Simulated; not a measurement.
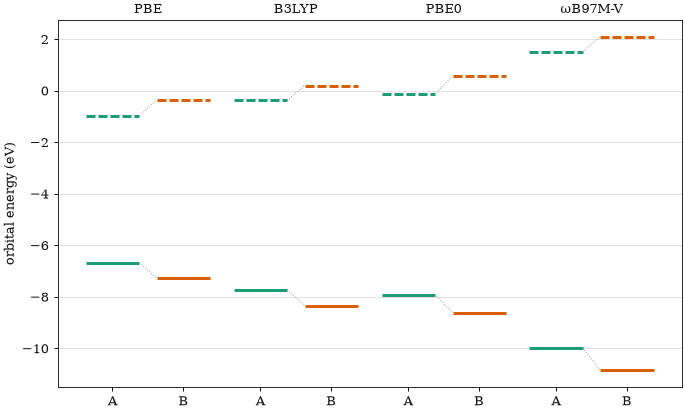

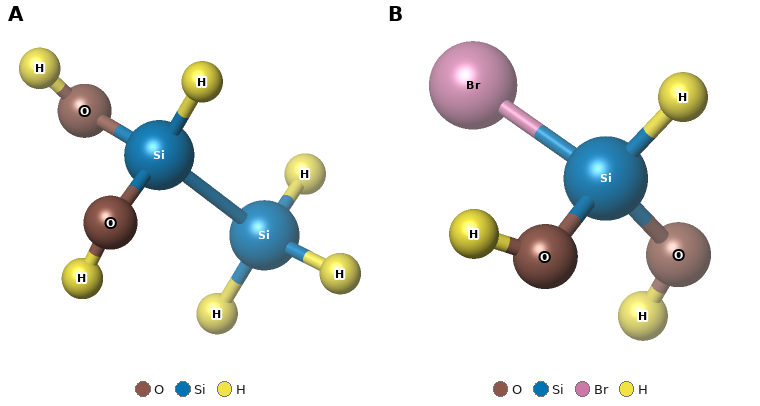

One change: A, Si₂H₆O₂ (SMILES O[SiH](O)[SiH3]), becomes B, SiH₃O₂Br (SMILES O[SiH](O)Br). SiH₃ on Si is replaced by Br. HOMO (solid) and LUMO (dashed) computed in def2-TZVPP at PBE0-D4/def2-TZVP geometries, both minima by their frequencies, gas phase. Empty levels above zero depend strongly on the basis.

> What does the change do to HOMO and LUMO?

PBE: the HOMO falls by 0.58 eV, the LUMO rises by 0.63 eV, and the separation goes from 5.71 to 6.92 eV. B3LYP: the HOMO falls by 0.61 eV, the LUMO rises by 0.57 eV, and the separation goes from 7.36 to 8.53 eV. PBE0: the HOMO falls by 0.70 eV, the LUMO rises by 0.71 eV, and the separation goes from 7.77 to 9.18 eV. ωB97M-V: the HOMO falls by 0.86 eV, the LUMO rises by 0.57 eV, and the separation goes from 11.50 to 12.94 eV.

> Do the functionals agree on the effect?

They agree on the direction for both levels; the HOMO shift lies between −0.86 and −0.58 eV and the LUMO shift between 0.57 and 0.71 eV, while the separations themselves differ by up to 6.0 eV between functionals.
